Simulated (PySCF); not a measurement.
## C$_{3}$H$_{9}$NOSi$_{2}$: excited-state calculation

System: C$_{3}$H$_{9}$NOSi$_{2}$, SMILES O=CN[SiH]1C[SiH2]C1.
Method: TDDFT B3LYP/def2-SVPD, vertical, IEF-PCM acetone (non-equilibrium linear response), core orbitals frozen in the response (PySCF 2.14.0).

The geometry comes from this level: PBE0-D3(BJ)/def2-SVP. It belongs to a series of runs on one base structure; here: solvent acetone.

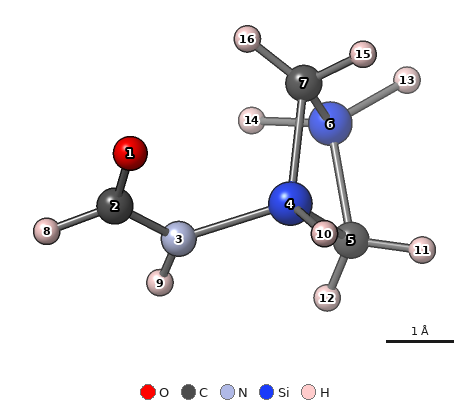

**Figure 1.** The structure as given in the input (ball-and-stick view, seen at a tilt; atoms are numbered from 1 in the order of the input).

## Input
```
{"job": {"kind": "uv", "xc": "B3LYP", "basis": "def2-SVPD", "solvent": "acetone", "nstates": 6, "ntriplets": 0}, "charge": 0, "multiplicity": 1}
O      2.899993    -0.614438     0.615820
C      2.233348    -1.456175     0.056295
N      1.064119    -1.173091    -0.577565
Si     0.463671     0.502040    -0.593526
C     -1.341323     0.397663    -1.164038
Si    -1.810375     0.406264     0.686802
C     -0.074785     1.045365     1.131929
H      2.530099    -2.532420     0.022768
H      0.569853    -1.939916    -1.020427
H      1.402690     1.371078    -1.358133
H     -1.657584     1.339036    -1.645290
H     -1.666146    -0.436403    -1.802827
H     -2.960340     1.284028     1.067068
H     -2.067100    -0.973426     1.203375
H     -0.072731     2.145588     1.219275
H      0.469709     0.627333     1.989202
```

The first line tells a small driver script what to run in PySCF; the rest is the geometry in Å.

Run on 1 CPU thread, shared host.

Run as:
```bash
OMP_NUM_THREADS=1 python <driver script> task.json out
```

## The program's output
```
coarse grid: 14240 points
cycle   1  E = -828.1423990042  dE =  7.786e-01  |g| = 9.257e-01  |ddm| = 5.379e+00
cycle   2  E = -827.6699888434  dE =  4.724e-01  |g| = 1.753e+00  |ddm| = 2.796e+00
cycle   3  E = -828.3091786495  dE = -6.392e-01  |g| = 2.817e-01  |ddm| = 1.964e+00
cycle   4  E = -828.3251033805  dE = -1.592e-02  |g| = 8.002e-02  |ddm| = 3.100e-01
cycle   5  E = -828.3264873258  dE = -1.384e-03  |g| = 2.155e-02  |ddm| = 1.043e-01
cycle   6  E = -828.3265940304  dE = -1.067e-04  |g| = 5.430e-03  |ddm| = 3.126e-02
cycle   7  E = -828.3266005960  dE = -6.566e-06  |g| = 1.653e-03  |ddm| = 8.085e-03
final grid: 128024 points
cycle   8  E = -828.4459145478  dE = -2.251e-05  |g| = 6.589e-03  |ddm| = 7.727e-02
cycle   9  E = -828.4458938976  dE =  2.065e-05  |g| = 1.178e-02  |ddm| = 1.797e-02
cycle  10  E = -828.4459247367  dE = -3.084e-05  |g| = 1.586e-03  |ddm| = 1.104e-02
cycle  11  E = -828.4459252950  dE = -5.584e-07  |g| = 1.282e-04  |ddm| = 1.608e-03
cycle  12  E = -828.4459252987  dE = -3.638e-09  |g| = 6.629e-05  |ddm| = 3.034e-04
cycle  13  E = -828.4459252999  dE = -1.226e-09  |g| = 9.593e-06  |ddm| = 1.142e-04
cycle  14  E = -828.4459252999  dE = -1.955e-11  |g| = 4.119e-06  |ddm| = 2.261e-05
```

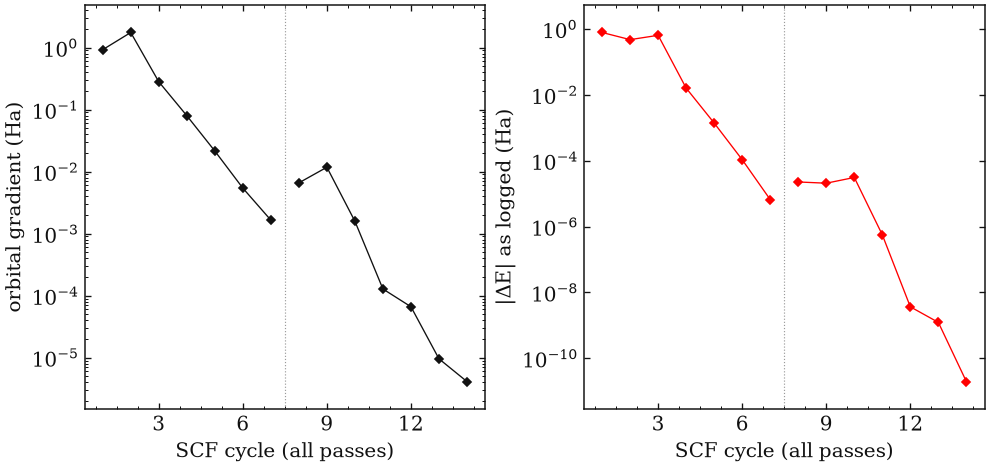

**Figure 2.** Convergence of the self-consistent field: orbital gradient and size of the energy change against the SCF cycle. The dotted line marks the change from a coarse to the final integration grid. The first 7 cycles use a coarse grid, the final grid takes over at cycle 8, and the field converges after 14 cycles in all.

```
converged SCF energy = -828.4459252999

Static polarisability (au): isotropic 132.669, principal 121.608 125.206 151.194

Singlet excitations
state   eV       nm        f      main configurations
  1   5.6423    219.7   0.00109   H-1->L 0.72, H->L 0.18
  2   6.2808    197.4   0.04100   H->L 0.67, H->L+1 0.14, H-1->L 0.13
  3   6.5420    189.5   0.01576   H->L+1 0.78, H->L 0.11
  4   6.8211    181.8   0.12020   H-2->L 0.85
  5   6.9669    178.0   0.00041   H->L+2 0.79
  6   7.0277    176.4   0.00028   H->L+3 0.65, H->L+2 0.14
```

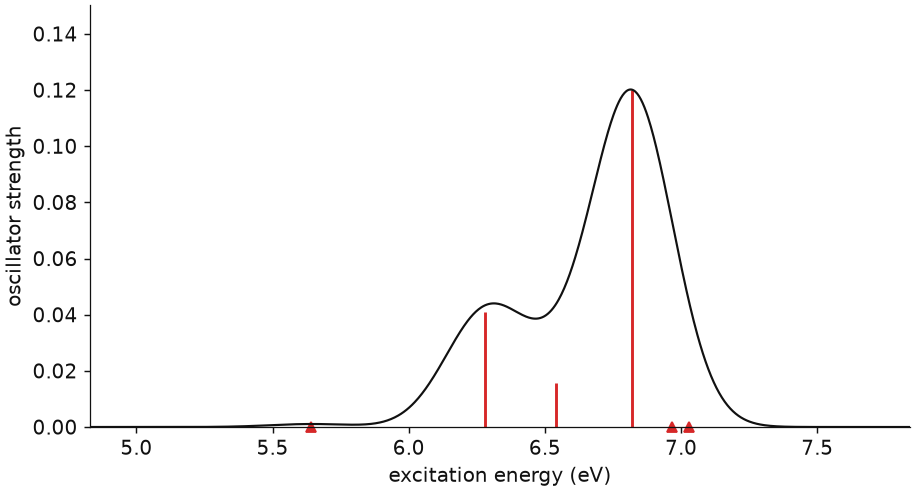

**Figure 3.** Computed excitations as sticks (degenerate states added up, dark ones marked on the axis), with a Gaussian envelope of 0.35 eV full width at half maximum, scaled to the tallest. Of the 6 states the lowest lies at 5.64 eV (f = 0.001); the strongest line is at 6.82 eV, or 182 nm (f = 0.120).

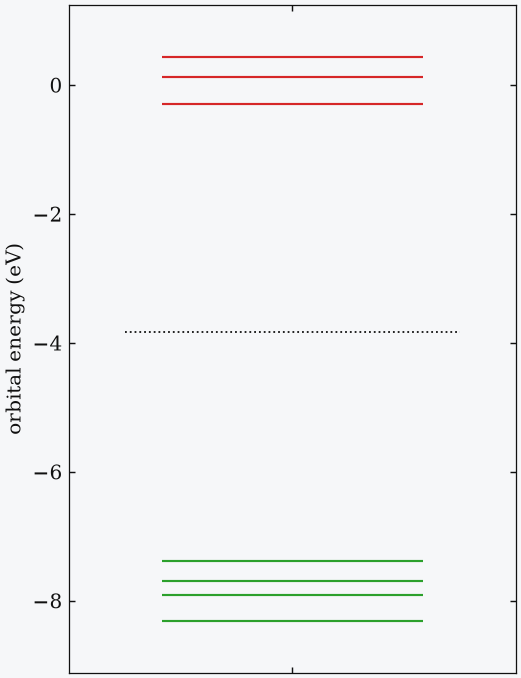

**Figure 4.** Orbital energies near the frontier; the dotted line parts filled from empty levels, and levels within 0.02 eV of each other stand side by side. Highest filled −7.38 eV, lowest empty −0.29 eV, 7.09 eV apart.

## Results in brief

- outcome: converged
- total energy: −828.445925 hartree
- HOMO: −7.38 eV
- LUMO: −0.29 eV
- dipole moment: 4.52 D
- mean polarisability: 132.67 a.u.
- lowest excitation: 5.64 eV
- wall time: 43 s
- peak memory: 1.1 GiB

Hardware: one thread of Arm Neoverse V1. The machine was shared with other jobs.
